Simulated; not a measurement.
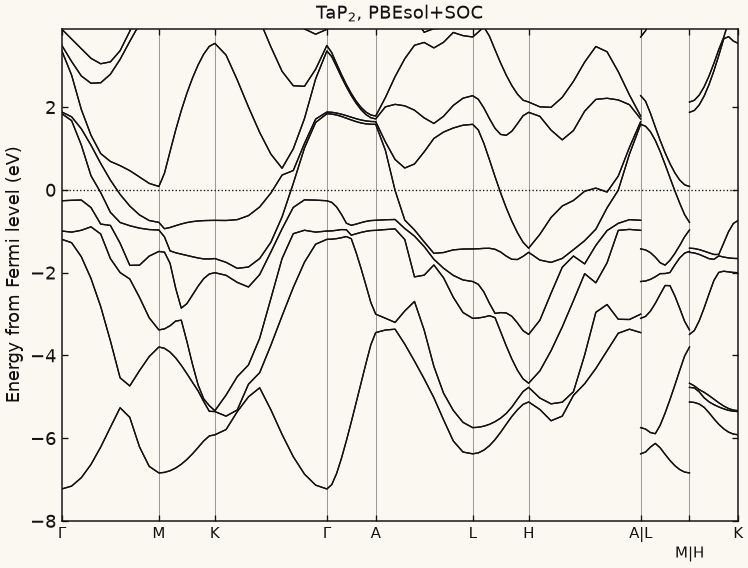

Band structure of TaP2, space group P-3m1, 3 atoms in the cell, CdI2 type. DFT PBEsol, spin-orbit coupling, plane waves, PAW, 10×10×6 k mesh, 420 eV cutoff, Gaussian smearing of 0.05 eV. Energies are counted from the Fermi level.

A metal: 4 spinor bands cross the Fermi level along this path (the two partners of a degenerate pair count as two). At L the nearest levels lie 1.43 eV below and 1.58 eV above the Fermi level.

The structure was built from a prototype or by substitution, so it need not be a known phase.

Run time: the PBEsol single point with spin-orbit coupling behind this took 34 s (wall time) on 4 threads of Intel Xeon at 2.7 GHz. Shared host; development build.
